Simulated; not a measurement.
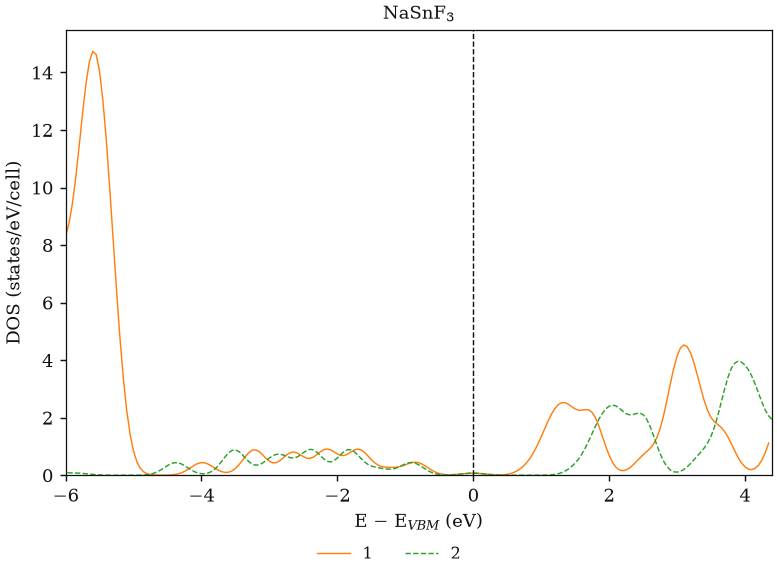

Total densities of states of NaSnF₃, space group Pm-3m, 5 atoms in the cell, cubic perovskite type, by two methods on the same cell. The curves are built from the levels of the k mesh with Gaussians 0.4 eV wide, which also blur the band edges. Each is counted from its own valence-band top.

Question: Which curve is which? The methods: PBE, HSE06.

Answer: 1 is PBE; 2 is HSE06. PBE gives a gap of 0.85 eV and HSE06 gives a gap of 1.56 eV.

Settings. PBE: DFT, PBE, plane waves, PAW, no spin polarisation, 4×4×4 k mesh, 420 eV cutoff. HSE06: DFT, HSE06, plane waves, PAW, no spin polarisation, 4×4×4 k mesh, 420 eV cutoff.

Timing: of two timed runs behind this (inputs of 5 atoms), the shorter took 0.71 s of wall time and the longer 16 s, on 4 threads of Arm Neoverse V1. The hosts were shared, so the times are rough. The program was a development build.
